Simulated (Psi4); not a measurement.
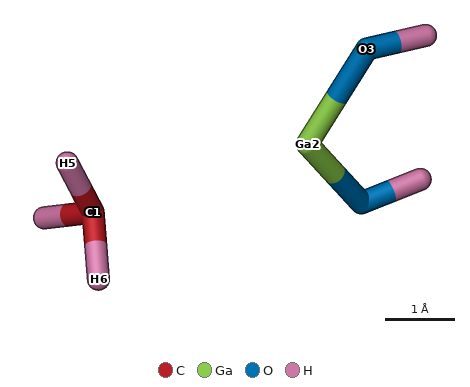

*The structure (stick view, seen at a tilt; atoms are numbered from 1 in the order of the input). Sticks mark near contacts.*

Bond lengths as drawn: C–H 1.09 Å, Ga–O 1.79 Å and H–O 0.96 Å.

# Single-point calculation of CH$_{5}$GaO$_{2}$ (part 1 of 2)

- system: CH$_{5}$GaO$_{2}$
- method: PBE0/def2-SVP, UKS, dispersion D4 (Psi4 1.11)

## Log
```
Psi4 1.11 release

   => Loading Basis Set <=

    Name: DEF2-SVP
    Role: ORBITAL
    Keyword: BASIS

         ---------------------------------------------------------
                                   SCF
                              UHF Reference
                        1 Threads,   1525 MiB Core
         ---------------------------------------------------------

  ==> Geometry <==

    Molecular point group: c1
    Full point group: C1

    Geometry (in Angstrom), charge = 0, multiplicity = 1:

       Center              X                  Y                   Z               Mass
    ------------   -----------------  -----------------  -----------------  -----------------
         C            0.276673337272     1.576461456563    -2.911701150834    12.000000000000
         GA          -0.014569662728    -0.081353543437     0.149225849166    68.925573500000
         O            0.245630337272    -1.848453543437     0.277525849166    15.994914619570
         O           -0.427969662728     0.805846456563     1.649125849166    15.994914619570
         H            0.396973337272     0.860361456563    -3.724001150834     1.007825032230
         H            1.142473337272     2.240761456563    -2.894201150834     1.007825032230
         H           -0.609426662728     2.185761456563    -3.094901150834     1.007825032230
         H            0.148930337272    -2.215453543437     1.157925849166     1.007825032230
         H           -0.482969662728     0.268646456563     2.441325849166     1.007825032230

  Running in c1 symmetry.

  Rotational constants: A =      0.20476  B =      0.07507  C =      0.05550 [cm^-1]
  Rotational constants: A =   6138.69479  B =   2250.47584  C =   1663.76353 [MHz]
  Nuclear repulsion =  250.802391037963787

  Charge       = 0
  Multiplicity = 1
  Electrons    = 58
  Nalpha       = 29
  Nbeta        = 29

  ==> Algorithm <==

  SCF Algorithm Type is DF.
  DIIS enabled.
  MOM disabled.
  Fractional occupation disabled.
  Guess Type is SAD.
  Energy threshold   = 1.00e-06
  Density threshold  = 1.00e-06
  Integral threshold = 1.00e-12

  ==> Primary Basis <==

  Basis Set: DEF2-SVP
    Blend: DEF2-SVP
    Number of shells: 45
    Number of basis functions: 99
    Number of Cartesian functions: 105
    Spherical Harmonics?: true
    Max angular momentum: 2

   => Loading Basis Set <=

    Name: (DEF2-SVP AUX)
    Role: JKFIT
    Keyword: DF_BASIS_SCF

  ==> Integral Setup <==

  DFHelper Memory: AOs need 0.042 GiB; user supplied 1.118 GiB.
  SCF_SUBTYPE=INCORE selected. In-core MEM_DF algorithm will be used.
  Using in-core AOs.

  ==> MemDFJK: Density-Fitted J/K Matrices <==

    J tasked:                   Yes
    K tasked:                   Yes
    wK tasked:                   No
    Memory [MiB]:              1144
    Algorithm:                 Core
    Schwarz Cutoff:           1E-12
    Mask sparsity (%):      13.4272
    Fitting Condition:        1E-10

   => Auxiliary Basis Set <=

  Basis Set: (DEF2-SVP AUX)
    Blend: DEF2-UNIVERSAL-JKFIT
    Number of shells: 165
    Number of basis functions: 585
    Number of Cartesian functions: 746
    Spherical Harmonics?: true
    Max angular momentum: 5

  Minimum eigenvalue in the overlap matrix is 1.7666657892E-02.
  Reciprocal condition number of the overlap matrix is 3.8990240514E-03.
    Using symmetric orthogonalization.

  ==> Pre-Iterations <==

  SCF Guess: Superposition of Atomic Densities via on-the-fly atomic UHF (no occupation information).

   -------------------------
    Irrep   Nso     Nmo
   -------------------------
     A         99      99
   -------------------------
    Total      99      99
   -------------------------

  ==> Iterations <==

                           Total Energy        Delta E     RMS |[F,P]|

   @DF-UHF iter SAD: -2107.72535293116789   -2.10773e+03   0.00000e+00
  Mixing beta HOMO/LUMO orbitals (29,30)
   @DF-UHF iter   1: -2111.69640632038863   -3.97105e+00   2.28758e-02 ADIIS/DIIS
   @DF-UHF iter   2: -2109.84812338167785    1.84828e+00   3.71106e-02 ADIIS/DIIS
   @DF-UHF iter   3: -2108.34807231129344    1.50005e+00   2.65414e-02 ADIIS/DIIS
   @DF-UHF iter   4: -2112.83520256835936   -4.48713e+00   7.43608e-03 ADIIS/DIIS
   @DF-UHF iter   5: -2113.21737157539155   -3.82169e-01   2.68752e-03 ADIIS/DIIS
   @DF-UHF iter   6: -2113.25622678311129   -3.88552e-02   8.55184e-04 ADIIS/DIIS
   @DF-UHF iter   7: -2113.26123303187478   -5.00625e-03   3.73672e-04 ADIIS/DIIS
   @DF-UHF iter   8: -2113.26226720300565   -1.03417e-03   1.09288e-04 ADIIS/DIIS
   @DF-UHF iter   9: -2113.26239456886606   -1.27366e-04   4.91869e-05 DIIS
   @DF-UHF iter  10: -2113.26242964889707   -3.50800e-05   2.55666e-05 DIIS
   @DF-UHF iter  11: -2113.26244893993817   -1.92910e-05   1.14546e-05 DIIS
   @DF-UHF iter  12: -2113.26245131739552   -2.37746e-06   3.94737e-06 DIIS
   @DF-UHF iter  13: -2113.26245209044828   -7.73053e-07   4.33785e-06 DIIS
   @DF-UHF iter  14: -2113.26245201909569    7.13526e-08   4.16832e-06 DIIS
   @DF-UHF iter  15: -2113.26245144767427    5.71421e-07   2.47133e-06 DIIS
   @DF-UHF iter  16: -2113.26245127880929    1.68865e-07   8.03689e-07 DIIS
  Energy and wave function converged.

    Negative totally symmetric eigenvalue detected: -0.167121
    Wavefunction unstable!
    Lowest UHF->UHF stability eigenvalues:
       A -0.167121

    Rotating orbitals by 0.5 * pi / 2 radians along unstable eigenvector.
    Running SCF again with the rotated orbitals.
   @DF-UHF iter  17: -2113.17584441230838   -2.11318e+03   2.31099e-03 ADIIS/DIIS
   @DF-UHF iter  18: -2113.29730242505639   -1.21458e-01   9.90036e-04 ADIIS/DIIS
   @DF-UHF iter  19: -2113.31758365118230   -2.02812e-02   3.98393e-04 ADIIS/DIIS
   @DF-UHF iter  20: -2113.32063852794727   -3.05488e-03   1.37803e-04 ADIIS/DIIS
   @DF-UHF iter  21: -2113.32100118175003   -3.62654e-04   5.89956e-05 DIIS
   @DF-UHF iter  22: -2113.32106849170168   -6.73100e-05   2.80139e-05 DIIS
   @DF-UHF iter  23: -2113.32108594345982   -1.74518e-05   8.13479e-06 DIIS
   @DF-UHF iter  24: -2113.32108679708699   -8.53627e-07   4.67352e-06 DIIS
   @DF-UHF iter  25: -2113.32108707746420   -2.80377e-07   2.01029e-06 DIIS
   @DF-UHF iter  26: -2113.32108716807716   -9.06130e-08   5.83995e-07 DIIS
    Wavefunction stable under totally symmetric rotations.
    Lowest totally symmetric eigenvalue: 0.151048
    Lowest UHF->UHF stability eigenvalues:
       A 0.151048

    Stability analysis over.

  ==> Post-Iterations <==

   @Spin Contamination Metric:   9.052321963E-01
   @S^2 Expected:                0.000000000E+00
   @S^2 Observed:                9.052321963E-01
   @S   Expected:                0.000000000E+00
   @S   Observed:                0.000000000E+00

    Orbital Energies [Eh]
    ---------------------

    Alpha Occupied:

       1A   -378.792220     2A    -48.160332     3A    -42.503354
       4A    -42.500127     5A    -42.499228     6A    -20.527651
       7A    -20.527646     8A    -11.257782     9A     -6.403725
      10A     -4.504146    11A     -4.500015    12A     -4.497373
      13A     -1.288523    14A     -1.288014    15A     -1.214232
      16A     -1.212430    17A     -1.209366    18A     -1.196487
      19A     -1.183165    20A     -0.942333    21A     -0.650898
      22A     -0.634085    23A     -0.566851    24A     -0.563429
      25A     -0.545577    26A     -0.494095    27A     -0.471617
      28A     -0.468699    29A     -0.430050

    Alpha Virtual:

      30A      0.036071    31A      0.111448    32A      0.158145
      33A      0.189424    34A      0.196949    35A      0.256433
      36A      0.263715    37A      0.263760    38A      0.273778
      39A      0.339080    40A      0.437708    41A      0.529513
      42A      0.539511    43A      0.545450    44A      0.572837
      45A      0.607047    46A      0.621149    47A      0.631628
      48A      0.730035    49A      0.763140    50A      0.845404
      51A      0.856705    52A      0.910308    53A      0.911884
      54A      0.921800    55A      0.958260    56A      0.983679
      57A      1.282657    58A      1.297125    59A      1.337008
      60A      1.343135    61A      1.384733    62A      1.392933
      63A      1.419810    64A      1.458917    65A      1.514196
      66A      1.697967    67A      1.716773    68A      1.762325
      69A      1.789837    70A      1.802997    71A      1.920773
      72A      1.945455    73A      1.948584    74A      1.972477
      75A      2.227457    76A      2.235369    77A      2.367379
      78A      2.372480    79A      2.394817    80A      2.403562
      81A      2.446901    82A      2.526887    83A      2.606091
      84A      2.635415    85A      2.732016    86A      2.738527
      87A      3.017085    88A      3.063874    89A      3.069013
      90A      3.251944    91A      3.253853    92A      3.258968
      93A      3.312391    94A      3.367133    95A      3.369306
      96A      3.498718    97A      3.577350    98A      4.133544
      99A      4.158534

    Beta Occupied:

       1A   -378.794863     2A    -48.162382     3A    -42.503324
       4A    -42.501654     5A    -42.500024     6A    -20.531277
       7A    -20.531273     8A    -11.231616     9A     -6.410756
      10A     -4.507159    11A     -4.504151    12A     -4.499961
      13A     -1.297487    14A     -1.296318    15A     -1.215124
      16A     -1.214906    17A     -1.212584    18A     -1.200914
      19A     -1.185711    20A     -0.867247    21A     -0.676122
      22A     -0.649665    23A     -0.551571    24A     -0.548542
      25A     -0.544995    26A     -0.496337    27A     -0.481814
      28A     -0.471879    29A     -0.340222

    Beta Virtual:

      30A      0.073951    31A      0.103277    32A      0.155079
      33A      0.162475    34A      0.194070    35A      0.245804
      36A      0.267551    37A      0.277538    38A      0.278923
      39A      0.324844    40A      0.411784    41A      0.483052
      42A      0.515103    43A      0.520122    44A      0.562796
      45A      0.604329    46A      0.616263    47A      0.633394
      48A      0.718331    49A      0.820339    50A      0.837982
      51A      0.882177    52A      0.927150    53A      0.930808
      54A      0.932770    55A      0.976565    56A      0.993230
      57A      1.278672    58A      1.294528    59A      1.334083
      60A      1.341501    61A      1.399998    62A      1.426999
      63A      1.427893    64A      1.454023    65A      1.509225
      66A      1.691020    67A      1.715288    68A      1.760659
      69A      1.800440    70A      1.843061    71A      1.913989
      72A      1.948762    73A      1.951498    74A      1.964637
      75A      2.260329    76A      2.268213    77A      2.359318
      78A      2.361703    79A      2.378770    80A      2.395587
      81A      2.450945    82A      2.546186    83A      2.603379
      84A      2.630870    85A      2.760296    86A      2.766698
      87A      3.032398    88A      3.058723    89A      3.064209
      90A      3.247679    91A      3.271871    92A      3.276913
      93A      3.308146    94A      3.364820    95A      3.367318
      96A      3.490688    97A      3.570881    98A      4.130544
      99A      4.155226

    Final Occupation by Irrep:
              A
    DOCC [    29 ]
    SOCC [     0 ]
    NA   [    29 ]
    NB   [    29 ]

  @DF-UHF Final Energy: -2113.32108716807716

   => Energetics <=

    Nuclear Repulsion Energy =            250.8023910379637869
    One-Electron Energy =               -3446.2836380791386546
    Two-Electron Energy =                1082.1601598730976548
    Total Energy =                      -2113.3210871680771561

  UHF NO Occupations:
  HONO-2 :   27  A 1.9989951
  HONO-1 :   28  A 1.9986049
  HONO-0 :   29  A 1.3231458
  LUNO+0 :   30  A 0.6768542
  LUNO+1 :   31  A 0.0013951
  LUNO+2 :   32  A 0.0010049
  LUNO+3 :   33  A 0.0009625

Computation Completed

Properties will be evaluated at   0.000000,   0.000000,   0.000000 [a0]

Properties computed using the SCF density matrix

 Multipole Moments:

 ------------------------------------------------------------------------------------
     Multipole            Electronic (a.u.)      Nuclear  (a.u.)        Total (a.u.)
 ------------------------------------------------------------------------------------

 L = 1.  Multiply by 2.5417464519 to convert [e a0] to [Debye]
 Dipole X            :         -0.6623391            0.6531773           -0.0091618
 Dipole Y            :         -3.7374174            3.6585655           -0.0788519
 Dipole Z            :          6.8499992           -6.6987838            0.1512154
 Magnitude           :                                                    0.1707854

 ------------------------------------------------------------------------------------

	total time  =         15 seconds =       0.25 minutes

   => Loading Basis Set <=

    Name: DEF2-SVP
    Role: ORBITAL
    Keyword: BASIS

   => PBE0-D4(BJ,EEQ)ATM: Empirical Dispersion <=

        a1 =       0.400856
        a2 =       5.029288
       alp =      16.000000
        s6 =       1.000000
        s8 =       1.200655
        s9 =       1.000000
        ga =       3.000000
        gc =       2.000000
        wf =       6.000000

         ---------------------------------------------------------
                                   SCF
                              UKS Reference
                        1 Threads,   1525 MiB Core
         ---------------------------------------------------------

  ==> Geometry <==

    Molecular point group: c1
    Full point group: C1

    Geometry (in Angstrom), charge = 0, multiplicity = 1:
```

Run time: the Psi4 run behind this (9 atoms in its input) needed 32 s on one thread of AMD EPYC 7R43 (Zen 3). Command: `psi4 input.in input.out -n 1`. The host was shared with other jobs, which can slow a run.
